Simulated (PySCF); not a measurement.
# Spin–spin coupling calculation, with input and output: C4H7F3O

C4H7F3O (tfee), SMILES CCOCC(F)(F)F, computed with B97-D/6-31G* indirect spin-spin coupling, non-relativistic, gas phase (PySCF 2.14.0).

The geometry comes from this level: GFN2-xTB.

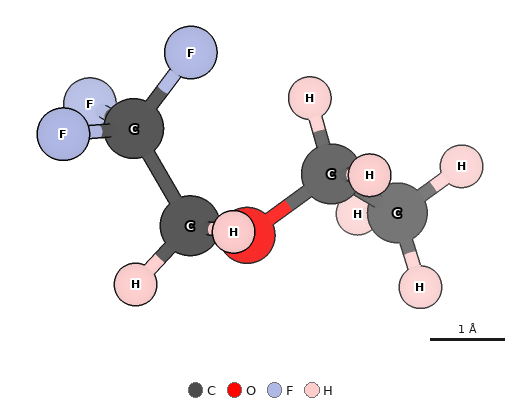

Fig. 1: The structure as given in the input (ball-and-stick view, seen at a tilt).

### The input
```
{"job": {"kind": "j", "xc": "B97-D", "basis": "6-31G*"}, "charge": 0, "multiplicity": 1}
C     -2.390189     0.012024     0.258939
C     -0.943973     0.277457    -0.122861
O     -0.138502    -0.713495     0.508280
C      1.158456    -0.828358     0.030443
C      2.067016     0.357998     0.386173
F      1.952673     0.738559     1.659539
F      1.829727     1.444402    -0.367238
F      3.355675     0.037481     0.183325
H     -2.492860     0.036994     1.339550
H     -3.032724     0.769162    -0.180570
H     -2.696767    -0.968354    -0.094594
H     -0.643062     1.279590     0.208067
H     -0.814014     0.217521    -1.212614
H      1.195257    -0.937924    -1.065434
H      1.588875    -1.715067     0.504633
```

The first line tells a small driver script what to run in PySCF; the rest is the geometry in Å.

Hardware: 1 CPU thread, shared host.

Run as:
```bash
OMP_NUM_THREADS=1 python <driver script> task.json out
```

### Log
```
coarse grid: 13032 points
cycle   1  E = -530.8341249018  dE =  1.003e+00  |g| = 1.172e+00  |ddm| = 3.533e+00
cycle   2  E = -530.1812592037  dE =  6.529e-01  |g| = 2.269e+00  |ddm| = 2.670e+00
cycle   3  E = -531.0708014455  dE = -8.895e-01  |g| = 1.944e-01  |ddm| = 1.964e+00
cycle   4  E = -531.0775489733  dE = -6.748e-03  |g| = 9.018e-02  |ddm| = 2.356e-01
cycle   5  E = -531.0789299568  dE = -1.381e-03  |g| = 2.983e-02  |ddm| = 8.206e-02
cycle   6  E = -531.0790963244  dE = -1.664e-04  |g| = 6.705e-03  |ddm| = 3.006e-02
cycle   7  E = -531.0791065252  dE = -1.020e-05  |g| = 1.450e-03  |ddm| = 7.509e-03
cycle   8  E = -531.0791069279  dE = -4.027e-07  |g| = 2.719e-04  |ddm| = 1.476e-03
final grid: 128456 points
cycle   9  E = -531.0532522140  dE = -4.030e-05  |g| = 1.687e-02  |ddm| = 3.222e-02
cycle  10  E = -531.0531640370  dE =  8.818e-05  |g| = 2.872e-02  |ddm| = 2.843e-02
cycle  11  E = -531.0532960679  dE = -1.320e-04  |g| = 1.237e-03  |ddm| = 1.853e-02
cycle  12  E = -531.0532964060  dE = -3.381e-07  |g| = 2.056e-04  |ddm| = 1.339e-03
cycle  13  E = -531.0532964129  dE = -6.883e-09  |g| = 9.296e-05  |ddm| = 2.131e-04
cycle  14  E = -531.0532964145  dE = -1.588e-09  |g| = 2.201e-05  |ddm| = 9.837e-05
cycle  15  E = -531.0532964146  dE = -9.470e-11  |g| = 6.654e-06  |ddm| = 2.578e-05
```

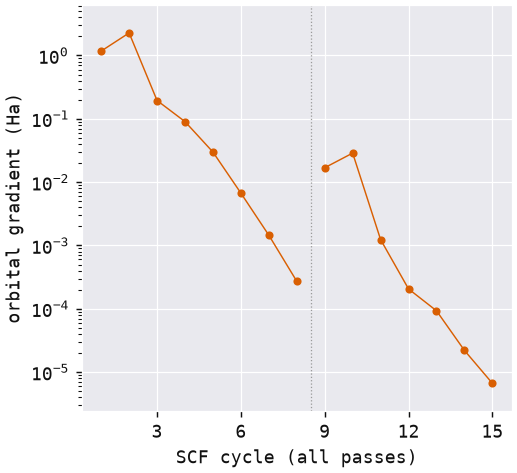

Fig. 2: Convergence of the self-consistent field: orbital gradient against the SCF cycle. The dotted line marks the change from a coarse to the final integration grid. The first 8 cycles use a coarse grid, the final grid takes over at cycle 9, and the field converges after 15 cycles in all.

```
converged SCF energy = -531.0532964146

Indirect spin-spin couplings (Hz)
  i      j    bonds     total        FC       PSO       DSO        SD
  0 C    1 C    1     50.349    50.699    -0.556     0.206         -
  0 C    2 O    2     -9.090    -9.140     0.068    -0.018         -
  0 C    3 C    3      4.929     4.971     0.033    -0.075         -
  0 C    5 F    5     -0.161    -0.139     0.086    -0.101    -0.008
  0 C    6 F    5      2.653     2.637     0.055    -0.113     0.074
  0 C    7 F    5      1.407     1.486     0.136    -0.241     0.026
  0 C    8 H    1    138.687   137.121     0.848     0.718         -
  0 C    9 H    1    134.882   133.219     0.978     0.685         -
  0 C   10 H    1    138.056   136.480     0.862     0.713         -
  0 C   11 H    2     -1.069    -0.984     0.041    -0.126         -
  0 C   12 H    2     -2.105    -2.010     0.057    -0.152         -
  0 C   13 H    4     -0.298    -0.240     0.143    -0.201         -
  0 C   14 H    4     -0.347    -0.261     0.207    -0.293         -
  1 C    2 O    1     15.251    15.967    -0.564    -0.153         -
  1 C    3 C    2     -2.266    -2.028    -0.242     0.004         -
  1 C    4 C    3     -0.051    -0.075    -0.040     0.064         -
  1 C    5 F    4      0.295     0.303     0.100     0.009    -0.117
  1 C    6 F    4      4.155     4.480    -0.298     0.238    -0.264
  1 C    7 F    4     -0.596    -0.342    -0.008    -0.268     0.021
  1 C    8 H    2     -4.991    -4.904    -0.005    -0.081         -
  1 C    9 H    2      1.396     1.375     0.109    -0.088         -
  1 C   10 H    2     -4.878    -4.763    -0.020    -0.095         -
  1 C   11 H    1    151.735   150.747    -0.166     1.155         -
  1 C   12 H    1    145.644   144.596    -0.081     1.130         -
  1 C   13 H    3      3.238     3.191    -0.077     0.125         -
  1 C   14 H    3      9.306     9.550     0.281    -0.524         -
  2 O    3 C    1     15.489    15.293     0.363    -0.167         -
  2 O    4 C    2     -0.860    -1.365     0.562    -0.057         -
  2 O    5 F    3      0.602    -0.395     1.116    -0.087    -0.032
  2 O    6 F    3      0.545    -0.766     1.065     0.011     0.235
  2 O    7 F    3      2.207     2.073     1.551     0.163    -1.579
  2 O    8 H    3     -2.108    -1.920    -0.101    -0.088         -
  2 O    9 H    3    -11.838   -11.961    -0.097     0.221         -
  2 O   10 H    3     -1.332    -1.244    -0.025    -0.064         -
  2 O   11 H    2     -2.510    -2.201    -0.325     0.016         -
  2 O   12 H    2     -1.259    -0.869    -0.429     0.038         -
  2 O   13 H    2     -1.962    -1.557    -0.456     0.052         -
  2 O   14 H    2    -11.772   -11.241    -0.510    -0.021         -
  3 C    4 C    1     83.530    84.070    -0.981     0.440         -
  3 C    5 F    2     28.540    29.484    -2.280     0.122     1.213
  3 C    6 F    2     29.296    29.686    -1.879     0.137     1.351
  3 C    7 F    2     41.582    44.280    -2.857     0.159     0.001
  3 C    8 H    4     -0.381    -0.284     0.180    -0.277         -
  3 C    9 H    4      1.131     1.249     0.198    -0.316         -
  3 C   10 H    4     -0.363    -0.279     0.105    -0.189         -
  3 C   11 H    3     -0.112    -0.041    -0.057    -0.015         -
  3 C   12 H    3      3.424     3.381    -0.166     0.209         -
  3 C   13 H    1    152.990   151.887    -0.218     1.321         -
  3 C   14 H    1    158.967   157.900    -0.222     1.290         -
  4 C    5 F    1   -291.163  -267.230   -30.403     1.578     4.891
  4 C    6 F    1   -293.646  -273.710   -27.147     1.578     5.632
  4 C    7 F    1   -294.969  -275.272   -27.154     1.538     5.919
  4 C   11 H    4      0.995     0.859    -0.276     0.412         -
  4 C   12 H    4      0.377     0.330    -0.087     0.134         -
  4 C   13 H    2      0.543     0.311    -0.226     0.458         -
  4 C   14 H    2     -1.876    -2.100    -0.207     0.431         -
  5 F    6 F    2     81.371    78.607   -38.730    -0.008    41.502
  5 F    7 F    2    111.656    78.590   -12.277    -0.118    45.462
  5 F    9 H    6     -0.228     0.004     0.340    -0.561    -0.010
  5 F   10 H    6     -0.218     0.100     0.422    -0.717    -0.023
  5 F   11 H    5      0.821     0.500    -0.597     1.027    -0.109
  5 F   12 H    5     -0.300     0.057     0.706    -0.905    -0.158
  5 F   13 H    3     14.895    16.255     0.464    -1.921     0.098
  5 F   14 H    3     -1.753    -1.867     0.346    -0.053    -0.179
  6 F    7 F    2    109.871    81.733   -17.366    -0.057    45.561
  6 F    8 H    6     -0.286    -0.062     0.266    -0.474    -0.015
  6 F    9 H    6     -0.266    -0.130     0.117    -0.283     0.029
  6 F   10 H    6      0.796     1.088     0.414    -0.702    -0.005
  6 F   11 H    5      7.622     7.687    -2.040     1.944     0.031
  6 F   12 H    5      0.736     0.998    -1.106     0.899    -0.055
  6 F   13 H    3     -0.183     0.091    -0.396     0.630    -0.507
  6 F   14 H    3     20.419    21.837     0.456    -1.902     0.028
  7 F    8 H    6     -0.485    -0.058     0.406    -0.840     0.006
  7 F   10 H    6     -0.400    -0.113     0.481    -0.827     0.059
  7 F   12 H    5     -0.518    -0.046     0.356    -0.801    -0.027
  7 F   13 H    3     -2.103    -1.614    -0.155     0.124    -0.458
  7 F   14 H    3     -0.498     0.202    -0.646     0.630    -0.684
  8 H    9 H    2    -14.704   -13.544     1.477    -2.638         -
  8 H   10 H    2    -13.778   -12.688     1.376    -2.466         -
  8 H   11 H    3      3.487     3.759    -0.054    -0.218         -
  8 H   12 H    3     10.462    11.647     1.529    -2.714         -
  8 H   13 H    5     -0.434     0.036     0.772    -1.241         -
  8 H   14 H    5     -0.354    -0.039     0.527    -0.842         -
  9 H   10 H    2    -14.352   -13.188     1.484    -2.649         -
  9 H   11 H    3      1.538     1.767    -0.078    -0.151         -
  9 H   12 H    3      1.322     1.634     0.041    -0.353         -
  9 H   13 H    5     -0.519    -0.188     0.512    -0.843         -
  9 H   14 H    5     -0.421     0.080     0.846    -1.347         -
 10 H   11 H    3     10.359    11.515     1.503    -2.660         -
 10 H   12 H    3      4.011     4.292    -0.040    -0.241         -
 10 H   14 H    5     -0.248     0.008     0.382    -0.637         -
 11 H   12 H    2     -9.947    -9.221     0.712    -1.437         -
 11 H   13 H    4      0.372     0.714     0.290    -0.633         -
 11 H   14 H    4     -1.413    -0.671     1.110    -1.853         -
 12 H   13 H    4      1.006     0.220    -1.575     2.360         -
 12 H   14 H    4     -1.226    -0.583     0.888    -1.531         -
 13 H   14 H    2    -14.247   -13.504     0.685    -1.427         -
```

### Results in brief

- outcome: converged
- total energy: −531.053296 hartree
- HOMO: −6.08 eV
- LUMO: 1.52 eV
- dipole moment: 1.69 D
- wall time: 24 s
- peak memory: 0.54 GiB

Settings chosen away from the usual ones: B97-D/6-31G*.

Hardware: one thread of Arm Neoverse V1. The machine was shared with other jobs.
